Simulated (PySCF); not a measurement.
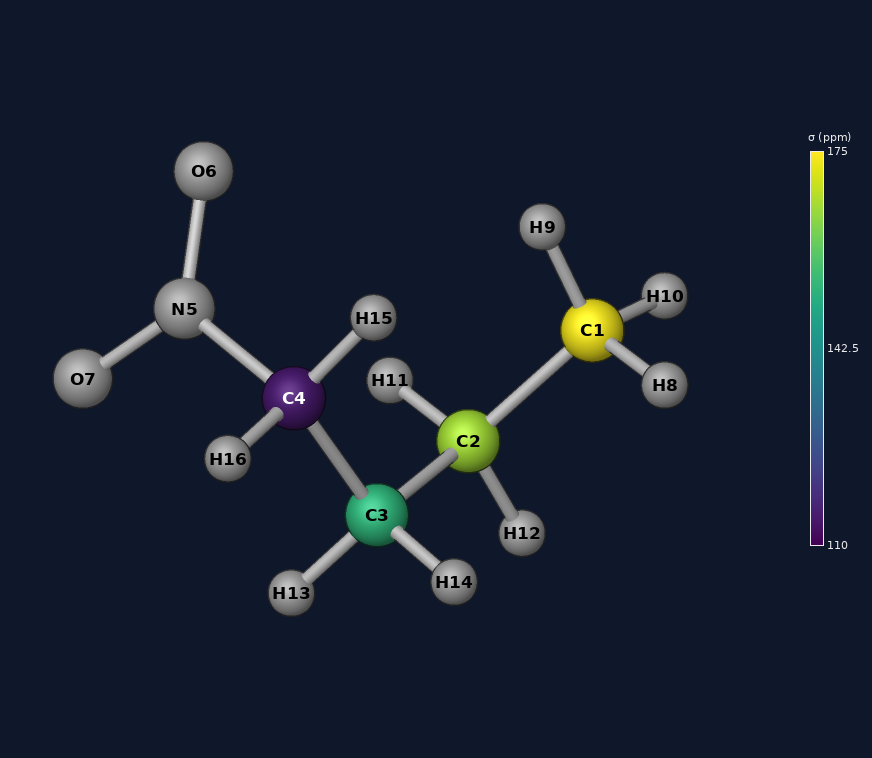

Atoms are coloured by their isotropic NMR shieldings (C only, the others grey). Computed geometry: GFN2-xTB optimisation. No frequency run is at hand to confirm it as a minimum. Level of theory: GIAO PBE0/pcSseg-1 NMR shielding, non-relativistic, gas phase (PySCF 2.14.0).

> Which C atom is the most shielded (lowest chemical shift)?

C1 (173.9 ppm).

> Which C atom is the least shielded (highest chemical shift)?

C4 (114.7 ppm).

> How wide is the range of C shifts?

59.2 ppm.

List the isotropic NMR shieldings of the C atoms.

| atom | σ (ppm) |
| --- | --- |
| C1 | 173.9 |
| C2 | 165.9 |
| C3 | 152.5 |
| C4 | 114.7 |

Cost: the PBE0/pcSseg-1 NMR shielding run behind this (16 atoms in its input) needed 20 s (wall time) on one thread (processor not recorded).
